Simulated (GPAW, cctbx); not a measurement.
# Where the spherical-atom model fails for NbRh₃

NbRh₃ (space group Pm3̄m, No. 221), a = 3.898 Å. X-ray intensities were simulated from a PBE density from GPAW (a 450 eV cutoff and 6 × 6 × 6 k-points), with known thermal motion and noise (60,000 counts for the strongest reflection, and 0.5 % on top), and then refined in cctbx with spherical atoms, as is usual. The goodness of fit tells how far the misfit exceeds the noise, for three ranges of the data; d is the spacing of the reflecting planes.

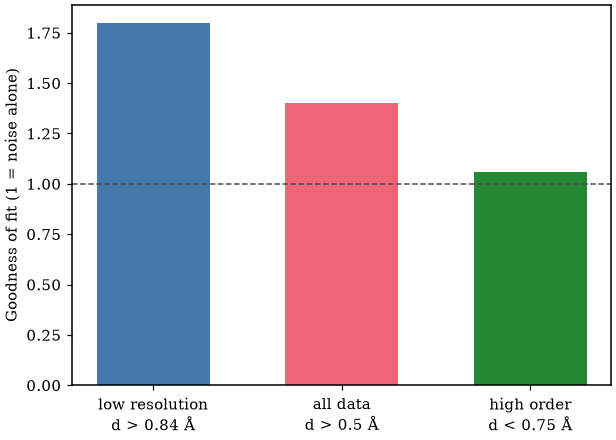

With the low-resolution data alone the goodness of fit is 1.8, with the high-order data 1.1. The shared and shifted outer electrons show at low angles; at high angles the cores do nearly all of the scattering, and they stay spherical. In all three fits the displacement parameters stay within 5 % or three standard uncertainties of the true ones.

| data | unique reflections | goodness of fit | R1 (%) |
| --- | --- | --- | --- |
| low resolution | 22 | 1.80 | 0.36 |
| all data | 74 | 1.40 | 0.36 |
| high order | 44 | 1.06 | 0.33 |

The run says nothing on whether this crystal structure is the stable one.

Measured cost of the runs behind these results (NbRh3), on shared hosts:

| program | run | level | atoms | k-mesh | cutoff | hardware | runs | wall time |
| --- | --- | --- | --- | --- | --- | --- | --- | --- |
| GPAW | SCF and density | PBE | 4 | 6×6×6 | 450 eV | 4 MPI ranks of Arm Neoverse N1 | 1 | 19 s |
| cctbx | simulated reflections | – | – | – | – | 1 thread of Arm Neoverse N1 | 1 | 0.47 s |
| cctbx | refinement | – | – | – | – | 1 thread of Arm Neoverse N1 | 3 | 0.78 to 0.87 s each |

Each time is that of one step. Some steps read the files of earlier runs, which need not all be listed here.
